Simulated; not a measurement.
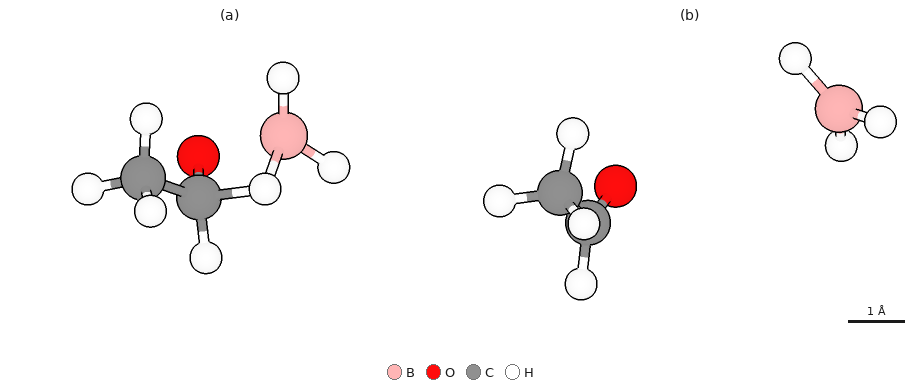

The structure of C$_{2}$H$_{7}$BO (coarse preliminary run) before (left) and after (right) a saddle-point search, at one scale.

Style: ball-and-stick. Shown at a tilt.

The reaction that was planned forms B1–H5 and breaks B1–O2, C3–H5 (atoms numbered from 1 in input order).

Theory: RKS PBE0-D4/def2-SVP.

Q: Summarise the run.

A: The relaxation stopped without meeting its thresholds, so the last structure isn't shown to be converged. The search stopped after 51 steps with a largest force component of 0.04 eV/Å and a curvature of −0.02 eV/Å² along the mode that it followed. An H atom moves most after the best rigid fit: 3.06 Å. By element the largest moves are H 3.06 Å, B 1.80 Å, C 1.38 Å, O 0.94 Å. Near-neighbour distances that change, for instance: C–H 1.394 → 5.677 Å, B–C 1.947 → 4.989 Å, B–O 1.740 → 4.371 Å, B–H 1.513 → 1.209 Å. Bond angles that change, for instance: H–B–H 130.7° → 119.9°, O–C–C 116.9° → 124.7°, O–C–H 115.5° → 120.4°. The run took about 8 core-minutes on a shared host.
